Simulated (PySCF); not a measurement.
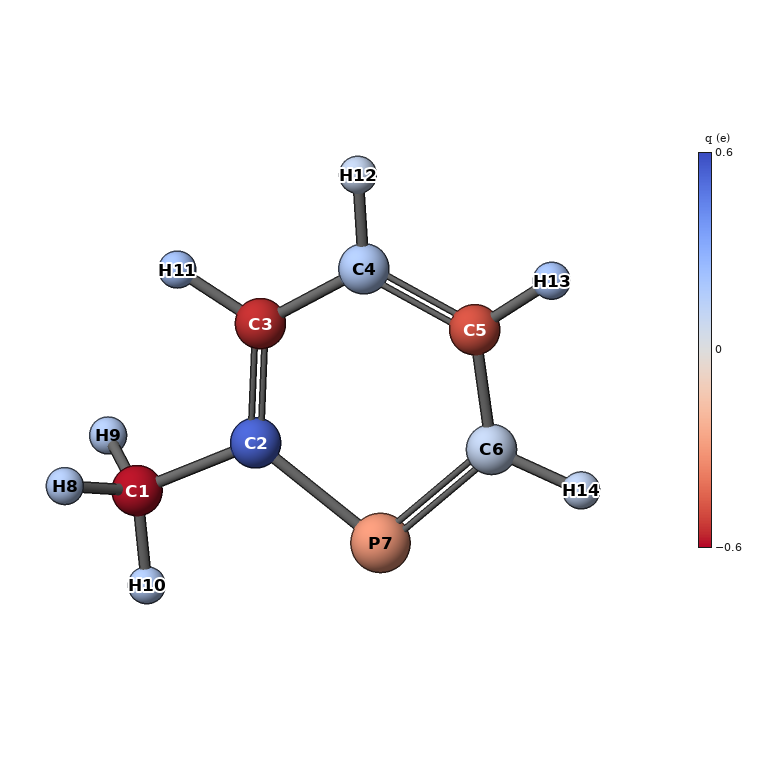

Atoms are coloured by their ESP-fitted charges. The geometry was computed by an optimisation with GFN2-xTB. No frequency run is at hand to confirm it as a minimum. Properties computed with PBE0/pcSseg-1, gas phase (PySCF 2.14.0).

### Which atom carries the highest charge (most positive or least negative)?

C2 (0.52 e).

### And the lowest?

C1 (−0.58 e).

List the ESP-fitted charges.

```tsv
atom	value (e)
C1	−0.58
C2	0.52
C3	−0.54
C4	0.17
C5	−0.47
C6	0.10
P7	−0.29
H8	0.15
H9	0.15
H10	0.16
H11	0.21
H12	0.10
H13	0.20
H14	0.12
```

The geometry is semi-empirical. Around P such bond lengths and angles can be off by a tenth of an ångström or more and by several degrees, and values that hang on the shape move with them.

Run time: the PBE0/pcSseg-1 NMR shielding run behind this (14 atoms in its input) took 20 s of wall time on one thread of Arm Neoverse V2, with a peak memory of 0.73 GiB. The host was shared with other jobs.
